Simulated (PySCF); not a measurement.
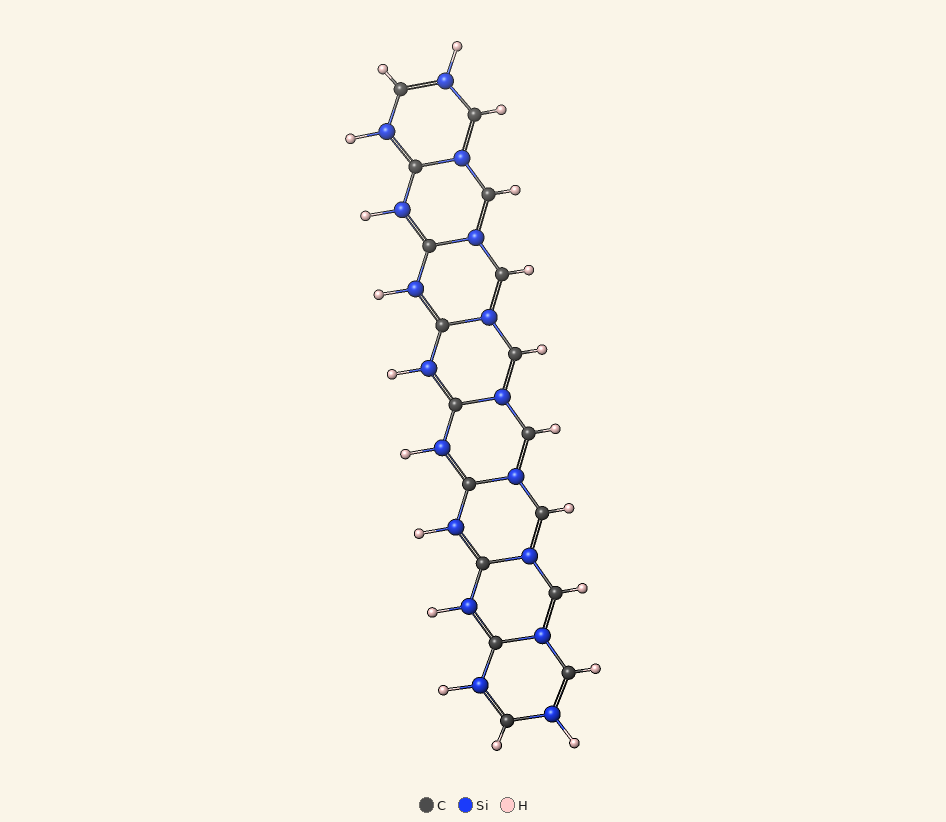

Computed geometry: GFN2-xTB optimisation. No frequency run is at hand to confirm it as a minimum. Level of theory: PBE0/6-31G*, gas phase (PySCF 2.14.0). Excitations: vertical, linear response.

Computed properties:

The species is C₁₇H₂₀Si₁₇ (`c1[siH]c[si]2c[si]3c[si]4c[si]5c[si]6c[si]7c[si]8c[siH]c[siH]c8[siH]c7[siH]c6[siH]c5[siH]c4[siH]c3[siH]c2[siH]1`).
- dipole moment: 7.33 D
- HOMO energy (Kohn–Sham orbital): −4.82 eV
- LUMO energy (Kohn–Sham orbital): −2.83 eV
- HOMO–LUMO gap: 1.99 eV
- mean static polarisability: 1011.8 bohr³
- lowest vertical singlet excitation: 1.36 eV
- its oscillator strength: 0.000
- brightest of the 6 lowest singlets: 2.02 eV
- its oscillator strength: 0.59

The geometry is semi-empirical. Around Si such bond lengths and angles can be off by a tenth of an ångström or more and by several degrees, and values that hang on the shape move with them.

Run time: the TDDFT PBE0/6-31G* run behind this (54 atoms in its input) took 2.2 min on 4 threads of Arm Neoverse V1, with a peak memory of 3.3 GiB. The host was shared with other jobs.
